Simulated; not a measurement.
**Single-point calculation, with input and output: GeH₄**

GeH₄, SMILES [GeH4], computed with PBE/def2-TZVPP, RKS.

The geometry was optimised with PBE0/def2-SVP.

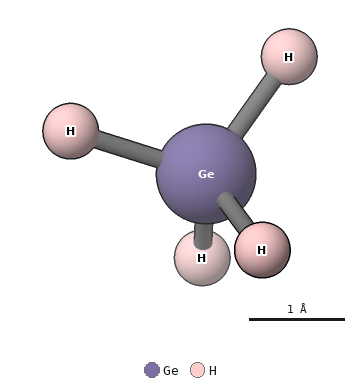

*The input geometry (ball-and-stick view, seen at a tilt). Sticks mark near contacts.*

**The input**
```yaml
crystal:
  periodic: [false, false, false]
  atoms:
    - {symbol: Ge, position_ang: [-0.000030, -0.000022, 0.000038]}
    - {symbol: H, position_ang: [1.150219, -0.757418, 0.681744]}
    - {symbol: H, position_ang: [-1.241050, -0.029968, 0.905831]}
    - {symbol: H, position_ang: [-0.329718, -0.670121, -1.343002]}
    - {symbol: H, position_ang: [0.420580, 1.457629, -0.244512]}
basis:
  gaussian:
    orbitals: def2-TZVPP
hamiltonian:
  xc: pbe
```

Hardware: 1 thread of Arm Neoverse V2, 24 GiB of memory available, shared host.

Launch command:
```bash
dft run in.yaml --threads 1 --pin off --max-ram 3480MiB --events-out events.jsonl --progress --plain --runs-dir runs
```

**What the program printed**
```
Functional definition: PBE
  name "PBE"
  parameter kappa = 0.804
  parameter beta = 0.06672455060314922
  exchange = pbe_x(kappa = kappa, mu = beta*pi^2/3)
  correlation = pbe_c(beta = beta)
594 factors; their error is unknown
mean field evaluation 1: about -56573.2141 eV, gradient 2.5e1 eV
mean field evaluation 2: about -56573.5985 eV, gradient 2.8e1 eV
mean field evaluation 4: about -56574.0735 eV, gradient 5.7e-1 eV
mean field evaluation 8: about -56574.0651 eV, gradient 1.5e-4 eV
mean field -56574.06507372 eV, -2079.0585441807 hartree, gradient 2.2e-5 eV, S^2 0.000000; 0 other end points of the search recorded, 0 dependent functions left out
reference -56574.06510480 eV, -2079.0585453229 hartree; 18, 18 occupied and 86, 86 virtual orbitals, 594 factors
Total energy: -56574.06510480 eV, -2079.0585453229 hartree
```

**Summary**

```tsv
quantity	value
outcome	converged
total energy	−2079.058545 hartree
basis functions	104
SCF solution under orbital rotations	stable
wall time	0.82 s
peak memory	0.095 GiB
```
